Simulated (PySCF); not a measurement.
Frequency calculation of CH4Zn

CH4Zn, computed with RKS PBE0-D4/def2-TZVP, density fitting (PySCF 2.14.0).

The geometry comes from this level: PBE0-D4/def2-TZVP.

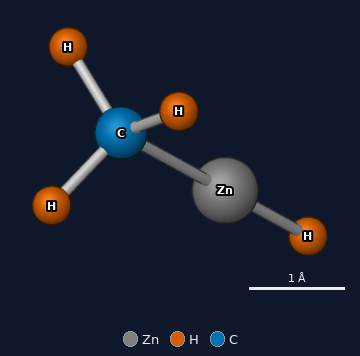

The structure (ball-and-stick view, seen at a tilt). Sticks mark near contacts.

Input:
```python
import json, numpy as np
from pyscf import gto, scf, dft, mp, cc
EV, BOHR = 27.211386245988, 0.529177210903
mol = gto.M(atom="""
Zn -0.006813 0.138531 0.642584
H 0.626406 -0.583934 1.852229
C -0.801896 1.045056 -0.878558
H -1.373403 1.920444 -0.559401
H -0.034221 1.383694 -1.579232
H -1.480742 0.381450 -1.420515
""", basis="def2-tzvp", charge=0, spin=0, max_memory=8670, verbose=0)
def mean_field(mol, dm=None):
    mf = dft.RKS(mol, xc="pbe0").density_fit()
    mf.conv_tol = 1e-9; mf.grids.level = 4
    mf.kernel(dm0=dm)
    if not mf.converged: mf = mf.newton().run(mf.mo_coeff, mf.mo_occ)
    assert mf.converged
    return mf
def d4(mol):
    from pyscf.dispersion.dftd4 import DFTD4Dispersion
    real = gto.M(atom=[(mol.atom_pure_symbol(i), mol.atom_coord(i)) for i in range(6)], unit='B', charge=mol.charge, spin=None, basis='def2-svp', verbose=0)
    r = DFTD4Dispersion(real, xc="pbe0", atm=True).get_dispersion(grad=True); return r["energy"], r["gradient"]
def energy_and_gradient(mol, dm=None):
    mf = mean_field(mol, dm); e, g = d4(mol)
    return mf, (mf.e_tot + e) * EV, (mf.nuc_grad_method().kernel()[:6] + g) * EV / BOHR
out = {}
from pyscf.hessian import thermo
mf = mean_field(mol); n = mol.natm; h = mf.Hessian().kernel(); x0 = mol.atom_coords()
for i in range(n):
    for a in range(3):
        g = []
        for s in (1, -1):
            x = x0.copy(); x[i, a] += s * 0.005; g.append(d4(mol.set_geom_(x, unit='B', inplace=False))[1])
        h[i, :, a, :] += (g[0] - g[1]) / 0.01
for i in range(n): h[i, i] -= h[i].sum(0)  # translational sum rule: the analytic Hessian lacks the grid's response
w = thermo.harmonic_analysis(mol, h, imaginary_freq=False)['freq_wavenumber']; r = w[w > 0] * 1.239842e-4; T = [298.15, 498.15, 698.15, 898.15]
print("Vibrations: " + " ".join(f"{a:.2f}" for a in w) + f" cm⁻¹, zero-point energy {r.sum() / 2:.6f} eV")
A = [r.sum() / 2 + 8.617333e-5 * t * np.log(1 - np.exp(-r / 8.617333e-5 / t)).sum() for t in T]
out.update(energy=(mf.e_tot + d4(mol)[0]) * EV, converged=True, hessian=(h.transpose(0, 2, 1, 3).reshape(3 * n, -1) * EV / BOHR**2).round(5).tolist(), temperatures=T, free_energy=A)
out['s2'] = mf.spin_square()[0]; out['nelec'] = mol.nelec
print(f"Total energy {out['energy']:.6f} eV, <S^2> {out['s2']:.4f}")
json.dump(out, open("out.json", "w"), default=float)
```

Hardware: 4 threads of Intel Xeon @ 2.50GHz, 180 GiB of memory available, shared host.

Command:
```bash
OMP_NUM_THREADS=4 python run.py
```

The program's output:
```
Vibrations: 431.46 431.55 560.49 697.71 697.87 1199.67 1446.05 1446.07 1891.53 3043.16 3126.98 3127.35 cm⁻¹, zero-point energy 1.122049 eV
Total energy -49513.834003 eV, <S^2> 0.0000
```

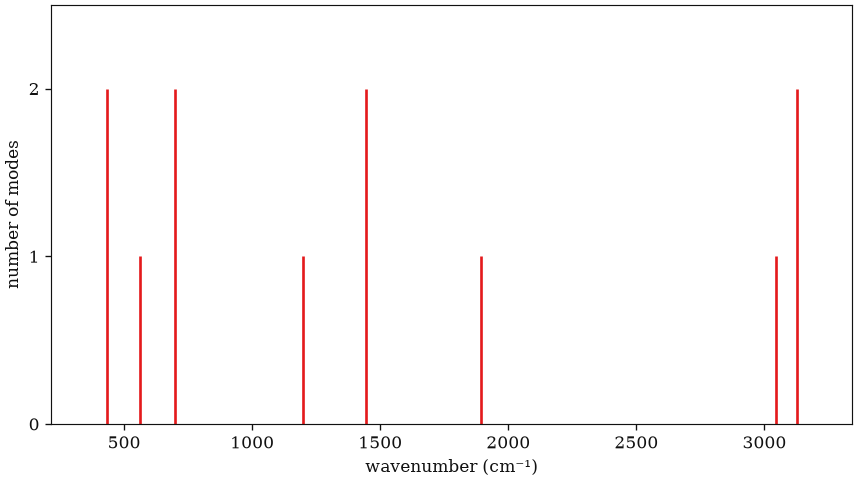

Harmonic vibrational wavenumbers from the force constants; neighbouring modes closer than 12 cm⁻¹ are counted in one stick. 12 modes from 431 to 3127 cm⁻¹, none imaginary.

Summary:

| quantity | value |
| --- | --- |
| outcome | converged |
| total energy | −49513.8340 eV |
| wall time | 1.7 min (CPU time 5.1 min) |
| peak memory | 1.4 GiB |
